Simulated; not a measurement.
# SiC/MoS2/Mg: a contact from a semiconductor to a metal, part 3 of 6

Aim: where the metal's Fermi level sits in the semiconductor's gap in SiC/MoS2/Mg, and what the stack passes. The semiconductor is SiC zinc blende(111), undoped, with its far face capped by hydrogen, and the metal is Mg hcp(0001), with MoS2 3R layers between them (two layers in the relaxed core). After relaxation the nearest pair at the metal is Mg–S at 2.86 Å, at a slant. The common net has a side of 3.097 Å, which strains the semiconductor by +0.0 %, the layer between by -2.3 % and the metal by -2.9 %, against typed lattice constants near PBE's. The first steps treat the bulk crystals alone.

PBE+D3(BJ) DFT, plane waves, PAW files (the session's first sound run).

So far: Starting point; Layer spacing of the electrode, 6 atoms, electrode SiC zinc blende(111); Layer spacing of the electrode, 2 atoms, electrode Mg hcp(0001).

**4. Relaxation**

System of this step: SiC/MoS2/Mg. The cell holds 18 atoms: 3 C, 3 Si, 4 S, 2 Mo, 5 Mg and 1 H. Cell: a = 3.097 Å, b = 3.097 Å, c = 47.335 Å, α = 90.0°, β = 90.0°, γ = 120.0°. Vacuum lies along c.

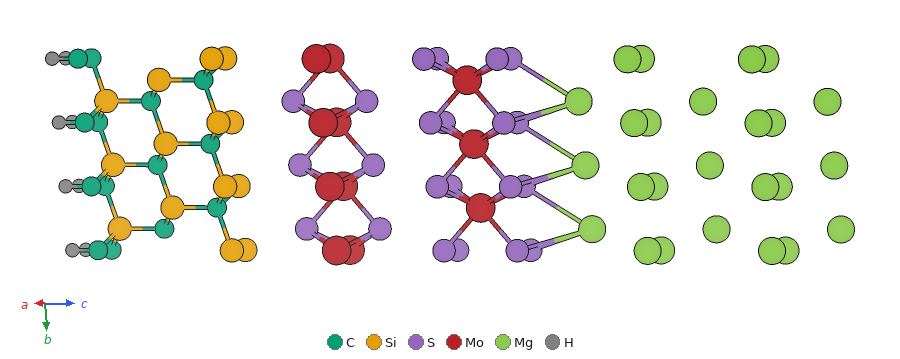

The cell of this step (carbon teal, silicon orange, sulfur purple, molybdenum red, magnesium green, hydrogen grey). Bonds to atoms that aren't drawn are left out. 1×3×1 cells are drawn. Some periodic images of atoms are drawn too.

The bonds at the contact set its dipole, and with it the barrier heights, so the interface is relaxed first in a short slab. The dipole correction removes the field between the unlike outer faces.

input.yaml reads:

```yaml
crystal:
  lattice:
    - [3.097, 0.0, 0.0]
    - [-1.5485, 2.6820806755, 0.0]
    - [0.0, 0.0, 47.3351145522]
  atoms:
    - { symbol: C, position: [0.0, 0.0, 0.1690077245] }
    - { symbol: Si, position: [0.33333333, 0.66666667, 0.1823639147] }
    - { symbol: C, position: [0.33333333, 0.66666667, 0.2224324852] }
    - { symbol: Si, position: [0.66666667, 0.33333333, 0.2357886754] }
    - { symbol: C, position: [0.66666667, 0.33333333, 0.2758572459] }
    - { symbol: Si, position: [0.0, 0.0, 0.289213436] }
    - { symbol: S, position: [0.33333333, 0.66666667, 0.3504787362] }
    - { symbol: Mo, position: [0.0, 0.0, 0.3834352425] }
    - { symbol: S, position: [0.33333333, 0.66666667, 0.4163917487] }
    - { symbol: S, position: [0.0, 0.0, 0.480051325] }
    - { symbol: Mo, position: [0.66666667, 0.33333333, 0.5130078312] }
    - { symbol: S, position: [0.0, 0.0, 0.5459643375] }
    - { symbol: Mg, position: [0.33333333, 0.66666667, 0.6072296377] }
    - { symbol: Mg, position: [0.0, 0.0, 0.6631702971] }
    - { symbol: Mg, position: [0.33333333, 0.66666667, 0.7191109566] }
    - { symbol: Mg, position: [0.0, 0.0, 0.775051616] }
    - { symbol: Mg, position: [0.33333333, 0.66666667, 0.8309922755] }
    - { symbol: H, position: [0.0, 0.0, 0.1457691624] }
kpoints:
  mp_grid: { grid: [8, 8, 1] }
scf:
  occupations: { method: fermi_dirac, width: 0.1 }
  max_iter: 150
hamiltonian:
  xc: pbe
  dispersion: d3bj
efield:
  axis: 3
  dipole_correction: true
relax:
  f_tol: 0.04
  max_steps: 60
output:
  forces: true
```

Started as:

```sh
$ dft run input.yaml --threads 4 --pin off --max-ram 10240MiB --backend cpu --events-out ev --progress --plain --runs-dir out
```

Numbers of over 12 decimals in the logs are rounded to 6 here.

What it wrote:

```text
[...]
Crystal: 18 atoms, lattice volume = 393.185 Å³
Basis set: ecut = 420 eV, 7623 PW (Γ), exchange–correlation on 48×48×640 points (8 copies of the dense FFT grid, shifted against one another)
Bands: 82, of which v1, the nominal top of the filled ones, is band 64 counted from 1 (63 counted from 0)
Symmetry: 6 space group operations
[...]
k-points: 10 of 64 (time reversal used)
[...]
SCF iter   1: F=—  HF=-25825.731618 eV  |F-HF|=—  |Δ(HF+E_count)|=         —  Δρ=7.50e-3  dr2=1.31e1  ethr=1.77e-3  p=-0.099 e·Å  D=-4.55e-2 V/Å  ΔV_dip=2.15 eV  dr2_dipole=1.24e1  V_vac-E_F(+/−)=4.03/1.88 eV  ⟨swp⟩=10.1  Hψ=4284  notcnv=0  defer=1
efield: sawtooth ramp at fractional position 0.9384 (placed from the atoms, in the widest stretch of the axis that holds none; the zero of the levels goes with the place), width 0.1000; the density the first Hamiltonian is built on has a dipole p = -0.099 e·Å; the dipole correction subtracts the counter field D = -4.55e-2 V/Å, which shifts the + side's vacuum level by +2.15 eV against the − side's; the planar-averaged density in the ramp window peaks in size at 2.0e-4 e/Å³
[...]
SCF iter   2: F=—  HF=-25825.731038 eV  |F-HF|=—  |Δ(HF+E_count)|=   5.80e-4  Δρ=7.60e-3  dr2=6.02e0  ethr=1.77e-3  p=0.068 e·Å  D=3.14e-2 V/Å  ΔV_dip=-1.49 eV  dr2_dipole=9.10e0  V_vac-E_F(+/−)=3.74/5.23 eV  ⟨swp⟩=3.0  Hψ=1246  notcnv=0  defer=24
[...]
SCF iter  12: F=-25825.492608 eV  HF=-25825.492623 eV  |F-HF|=1.49e-5  |Δ(HF+E_count)|=   6.88e-6  Δρ=4.16e-5  dr2=1.73e-5  ethr=3.15e-8  p=-0.038 e·Å  D=-1.77e-2 V/Å  ΔV_dip=0.84 eV  dr2_dipole=1.32e-6  V_vac-E_F(+/−)=3.83/3.00 eV  ⟨swp⟩=5.0  Hψ=2554  notcnv=0
WARN: efield: at this solve's end the planar-averaged density reaches 9.68e-5 e/Å³ inside the ramp window [0.9173, 0.0595] (bound 1e-5 e/Å³); the window's nearer edge stands 4.08 Å from this solve's nearest atom along the axis. Its work functions, free energy, forces, stress, dipole, levels and responses can be off, and this figure does not tell by how much. A short vacuum, a low `basis.ecutwfc` or `basis.ecutrho_ratio` and negative occupations (`scf.occupations.method`) can put density there. See the manual's quickstart, § The vacuum guard
SCF 1 converged in 12 iterations: F = -25825.492608 eV  dr2 = 1.73e-5
[...]
relax step   1: F+E_penalty+E_count = -25825.49260783 eV  Δ(F+E_penalty+E_count) = +0.000e0 eV  max|allowed force component| = 1.133e0 eV/Å  Δτ_max = 0.0000 Å  (12 SCF iters, dr2 threshold 4.00e-5 eV, accepted)
[...]
SCF iter   1: F=—  HF=-25825.744596 eV  |F-HF|=—  |Δ(HF+E_count)|=         —  Δρ=9.64e-3  dr2=4.31e-1  ethr=3.55e-4  p=-0.038 e·Å  D=-1.77e-2 V/Å  ΔV_dip=0.84 eV  dr2_dipole=1.32e-2  V_vac-E_F(+/−)=3.85/3.01 eV  ⟨swp⟩=1.0  Hψ=2997  notcnv=0  defer=18
efield: sawtooth ramp at fractional position 0.9384 (handed on by an earlier solve), width 0.1000; the density the first Hamiltonian is built on has a dipole p = -0.038 e·Å; the dipole correction subtracts the counter field D = -1.77e-2 V/Å, which shifts the + side's vacuum level by +0.84 eV against the − side's; the planar-averaged density in the ramp window peaks in size at 7.9e-5 e/Å³
[...]
SCF iter   2: F=—  HF=-25825.758674 eV  |F-HF|=—  |Δ(HF+E_count)|=   1.41e-2  Δρ=5.27e-3  dr2=6.03e-1  ethr=3.39e-4  p=-0.097 e·Å  D=-4.47e-2 V/Å  ΔV_dip=2.12 eV  dr2_dipole=7.49e-2  V_vac-E_F(+/−)=3.80/1.69 eV  ⟨swp⟩=3.6  Hψ=2218  notcnv=0  defer=16
[...]
SCF iter   9: F=-25825.667862 eV  HF=-25825.667870 eV  |F-HF|=7.80e-6  |Δ(HF+E_count)|=   8.05e-6  Δρ=2.39e-5  dr2=8.80e-6  ethr=6.31e-8  p=-0.048 e·Å  D=-2.19e-2 V/Å  ΔV_dip=1.04 eV  dr2_dipole=1.68e-7  V_vac-E_F(+/−)=3.83/2.80 eV  ⟨swp⟩=2.9  Hψ=2450  notcnv=0
[...]
SCF 2 converged in 9 iterations: F = -25825.667862 eV  dr2 = 8.80e-6
[...]
relax step   2: F+E_penalty+E_count = -25825.66786226 eV  Δ(F+E_penalty+E_count) = -1.753e-1 eV  max|allowed force component| = 3.080e-1 eV/Å  Δτ_max = 0.1943 Å  (9 SCF iters, dr2 threshold 8.02e-5 eV, accepted)
[...]
SCF iter  10: F=-25825.739515 eV  HF=-25825.739517 eV  |F-HF|=2.39e-6  |Δ(HF+E_count)|=   2.16e-6  Δρ=1.61e-5  dr2=2.64e-6  ethr=4.67e-9  p=-0.051 e·Å  D=-2.35e-2 V/Å  ΔV_dip=1.11 eV  dr2_dipole=4.08e-7  V_vac-E_F(+/−)=3.83/2.72 eV  ⟨swp⟩=3.9  Hψ=2854  notcnv=0
[...]
SCF 3 converged in 10 iterations: F = -25825.739515 eV  dr2 = 2.64e-6
relax step   3: F+E_penalty+E_count = -25825.73951502 eV  Δ(F+E_penalty+E_count) = -7.165e-2 eV  max|allowed force component| = 2.251e-1 eV/Å  Δτ_max = 0.1945 Å  (10 SCF iters, dr2 threshold 5.93e-6 eV, accepted)
[...]
relax step   4: F+E_penalty+E_count = -25825.77375223 eV  Δ(F+E_penalty+E_count) = -3.424e-2 eV  max|allowed force component| = 1.199e-1 eV/Å  Δτ_max = 0.1949 Å  (10 SCF iters, dr2 threshold 3.75e-6 eV, accepted)
[...]
relax step   5: F+E_penalty+E_count = -25825.80330402 eV  Δ(F+E_penalty+E_count) = -2.955e-2 eV  max|allowed force component| = 1.384e-1 eV/Å  Δτ_max = 0.1931 Å  (10 SCF iters, dr2 threshold 4.08e-6 eV, accepted)
[...]
relax step   6: F+E_penalty+E_count = -25825.82282158 eV  Δ(F+E_penalty+E_count) = -1.952e-2 eV  max|allowed force component| = 6.668e-2 eV/Å  Δτ_max = 0.1912 Å  (10 SCF iters, dr2 threshold 5.44e-6 eV, accepted)
[...]
relax step   7: F+E_penalty+E_count = -25825.83283737 eV  Δ(F+E_penalty+E_count) = -1.002e-2 eV  max|allowed force component| = 6.370e-2 eV/Å  Δτ_max = 0.1925 Å  (13 SCF iters, accepted)
[...]
relax step   8: F+E_penalty+E_count = -25825.83319501 eV  Δ(F+E_penalty+E_count) = -3.576e-4 eV  max|allowed force component| = 7.178e-2 eV/Å  Δτ_max = 0.1373 Å  (12 SCF iters, accepted)
[...]
relax step   9: F+E_penalty+E_count = -25825.83429283 eV  Δ(F+E_penalty+E_count) = -1.098e-3 eV  max|allowed force component| = 1.871e-2 eV/Å  Δτ_max = 0.0276 Å  (7 SCF iters, dr2 threshold 4.70e-6 eV, accepted)
[...]
SCF iter   5: F=-25825.834296 eV  HF=-25825.834296 eV  |F-HF|=1.82e-8  |Δ(HF+E_count)|=   1.39e-8  Δρ=1.10e-6  dr2=2.12e-8  ethr=7.87e-11  p=-0.046 e·Å  D=-2.12e-2 V/Å  ΔV_dip=1.01 eV  dr2_dipole=2.14e-9  V_vac-E_F(+/−)=3.76/2.75 eV  ⟨swp⟩=4.9  Hψ=2395  notcnv=0
[...]
SCF 10 converged in 5 iterations: F = -25825.834296 eV  dr2 = 2.12e-8
relax step  10: F+E_penalty+E_count = -25825.83429610 eV  Δ(F+E_penalty+E_count) = -3.266e-6 eV  max|allowed force component| = 1.874e-2 eV/Å  Δτ_max = 0.0000 Å  (5 SCF iters, accepted)
SCF converged after 5 iterations
Free energy (F): -25825.834296 eV
[...]
Internal energy: -25825.647835 eV  (E = F + TS)
E sigma→0 (E₀):  -25825.741065 eV
Entropy (-TS):   -0.186461 eV (-10.359 meV/atom)
Fermi energy:    5.663462 eV
Dipole field:    D = -0.021280 V/Å  (p = -0.046239 e·Å, saw-weighted, corrected)
Work function:   Φ+ = 3.7567 eV   Φ− = 2.7496 eV
Levels:          The Fermi level and band energies are counted from a zero that moves with the ramp; work functions are not
Vacuum region:   at the solve's end the planar-averaged density reaches 1.06e-5 e/Å³ inside the ramp window [0.9173, 0.0595] (bound 1e-5 e/Å³), and -8.42e-7 e/Å³ on another of its planes; by the running means of the window's planes the mean density over a ramp is at most 1.03e-5 e/Å³, which is held to the bound (the quickstart, § The vacuum guard, A window that rings)
[...]
--- Forces (eV/Å), atoms counted from 1 ---
  atom   1  C     -0.00000000    -0.00000000     0.00145491
  atom   2  Si     0.00000000     0.00000000    -0.00383006
  atom   3  C     -0.00000000    -0.00000000     0.00350968
  atom   4  Si     0.00000000     0.00000000    -0.00894908
  atom   5  C     -0.00000000    -0.00000000     0.00441270
  atom   6  Si     0.00000000     0.00000000    -0.00621658
  atom   7  S     -0.00000000    -0.00000000    -0.00996373
  atom   8  Mo    -0.00000000    -0.00000000     0.00998443
  atom   9  S     -0.00000000    -0.00000000     0.01300802
  atom  10  S      0.00000000    -0.00000000    -0.01119968
  atom  11  Mo    -0.00000000    -0.00000000    -0.00740711
  atom  12  S     -0.00000000    -0.00000000     0.00725582
  atom  13  Mg     0.00000000     0.00000000     0.01464731
  atom  14  Mg     0.00000000     0.00000000    -0.01873818
  atom  15  Mg    -0.00000000    -0.00000000     0.00582099
  atom  16  Mg     0.00000000     0.00000000     0.00475452
  atom  17  Mg    -0.00000000    -0.00000000     0.00208535
  atom  18  H      0.00000000     0.00000000    -0.00067556
  max |Σ_I F_I| component: 4.63e-5 eV/Å
--- Relaxed structure (10 steps of the walk, 10 accepted, 0 SCFs on fresh bases) ---
  F+E_penalty+E_count = -25825.83429610 eV   max|allowed force component| = 1.874e-2 eV/Å
  atoms:
    - { symbol: C, position: [-1.6447748532112932e-17, -1.4506000153582704e-17, 0.182761] }
    - { symbol: Si, position: [0.333333, 0.666667, 0.195290] }
    - { symbol: C, position: [0.333333, 0.666667, 0.235173] }
    - { symbol: Si, position: [0.666667, 0.333333, 0.248342] }
    - { symbol: C, position: [0.666667, 0.333333, 0.288352] }
    - { symbol: Si, position: [-1.6447748532112944e-17, -1.4506000153582722e-17, 0.300901] }
    - { symbol: S, position: [0.333333, 0.666667, 0.349785] }
    - { symbol: Mo, position: [-1.6447748532113037e-17, -1.4506000153582867e-17, 0.384411] }
    - { symbol: S, position: [0.333333, 0.666667, 0.417673] }
    - { symbol: S, position: [-1.6447748532113062e-17, -1.4506000153582907e-17, 0.478527] }
    - { symbol: Mo, position: [0.666667, 0.333333, 0.511854] }
    - { symbol: S, position: [-1.644774853211306e-17, -1.45060001535829e-17, 0.546739] }
    - { symbol: Mg, position: [0.333333, 0.666667, 0.593839] }
    - { symbol: Mg, position: [-1.644774853211293e-17, -1.450600015358269e-17, 0.647511] }
    - { symbol: Mg, position: [0.333333, 0.666667, 0.700861] }
    - { symbol: Mg, position: [-1.644774853211295e-17, -1.450600015358273e-17, 0.754475] }
    - { symbol: Mg, position: [0.333333, 0.666667, 0.809412] }
    - { symbol: H, position: [-1.6447748532112932e-17, -1.4506000153582704e-17, 0.159411] }
```

It took 79 s on 4 threads of Arm Neoverse V2, shared host; peak memory 1.1 GiB; 5.1 min of CPU time.

This run has no spin polarisation although its electron count is odd.

The steps of the relaxation:

| step | energy less that of the first step (eV) | largest force component (eV/Å) |
| --- | --- | --- |
| 1 | 0.0000 | 1.1327 |
| 2 | -0.1753 | 0.3080 |
| 3 | -0.2469 | 0.2251 |
| 4 | -0.2811 | 0.1199 |
| 5 | -0.3107 | 0.1384 |
| 6 | -0.3302 | 0.0667 |
| 7 | -0.3402 | 0.0637 |
| 8 | -0.3406 | 0.0718 |
| 9 | -0.3417 | 0.0187 |
| 10 | -0.3417 | 0.0187 |

The run keeps the 6 symmetry operations that it works with, so distortions that break them were not tested.

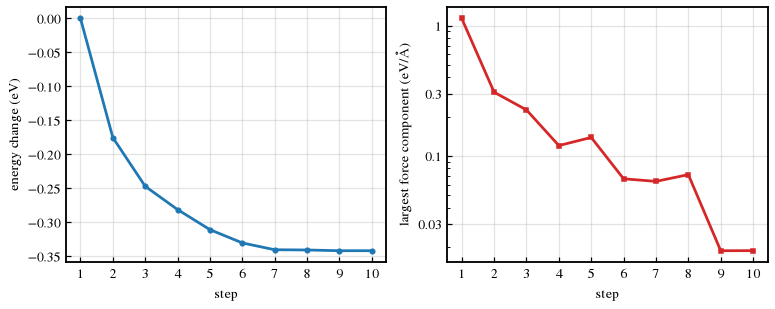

Energy and largest force along the relaxation.

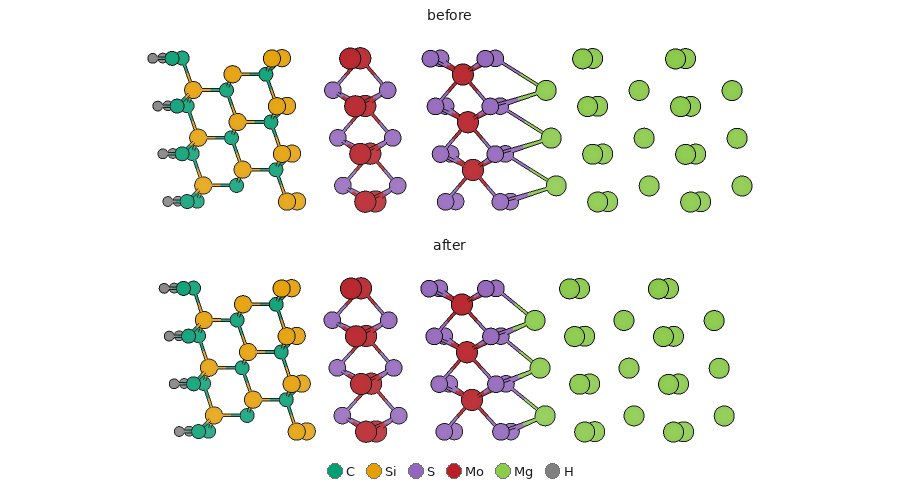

The structure before and after the relaxation, drawn at the same scale. Bonds to atoms that aren't drawn are left out.

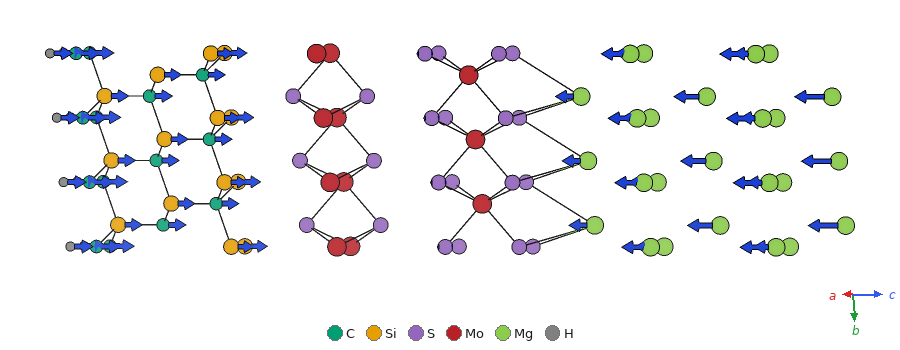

Displacements in the relaxation, exaggerated; the longest in the cell stands for 1.02 Å. Bonds to atoms that aren't drawn are left out. 1×3×1 cells are drawn. Some periodic images of atoms are drawn too.

The atoms that moved most (Å):

| atom | dx | dy | dz | length |
| --- | --- | --- | --- | --- |
| Mg17 | 0.000 | 0.000 | -1.022 | 1.022 |
| Mg16 | 0.000 | 0.000 | -0.974 | 0.974 |
| Mg15 | 0.000 | 0.000 | -0.864 | 0.864 |
| Mg14 | 0.000 | 0.000 | -0.741 | 0.741 |
| C1 | 0.000 | 0.000 | 0.651 | 0.651 |
| H18 | 0.000 | 0.000 | 0.646 | 0.646 |
| Mg13 | 0.000 | 0.000 | -0.634 | 0.634 |
| Si2 | 0.000 | 0.000 | 0.612 | 0.612 |

This step gave:

```
free energy  : -25825.8343 eV
Fermi energy : 5.663 eV
```

The largest force component on a free atom ends at 0.019 eV/Å. At one or more of this run's solves the program warned of density in the dipole ramp over its bound, where dipole, forces and levels can be off.

(Part 3 of 6 ends here.)

[Logs are printed without paths, hosts, clocks, repeated set-up lines and the standing remarks that a program may print on its own settings, such as how far it seeks lower states.]

[Hosts, paths, dates, database ids (printed as entryN), source tags and the programs' standing remarks are cut or masked in the printed files.]
